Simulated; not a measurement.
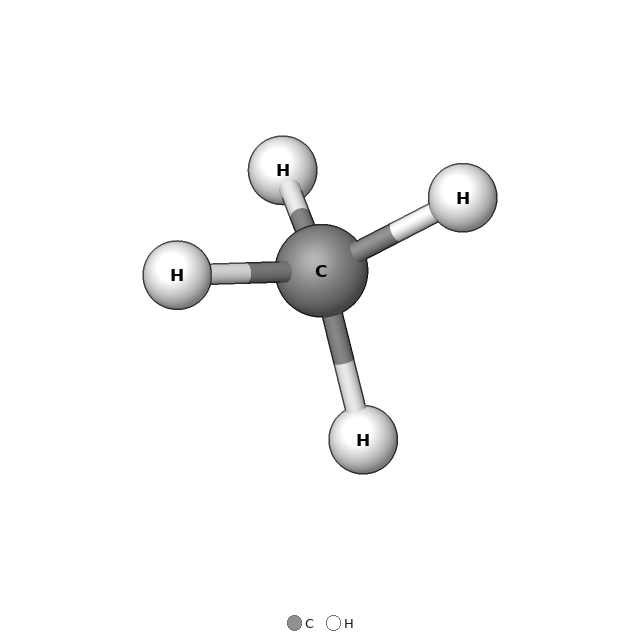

Harmonic vibrations computed with RKS PBE0-D4/def2-TZVP at a stationary point of the same level.

### Minimum or transition state?

A minimum: no imaginary frequency, and the lowest mode lies at 1326 cm⁻¹.

### How many vibrational modes are there, and where do they lie?

9 modes: 1326, 1326, 1326, 1551, 1551, 3047, 3168, 3168, 3168 cm⁻¹.

Run time: the PBE0-D4/def2-TZVP vibrational analysis behind this (5 atoms in its input) took 3.2 s on 4 threads of Arm Neoverse V2. The host was shared, so the time is rough. The program was a development build.
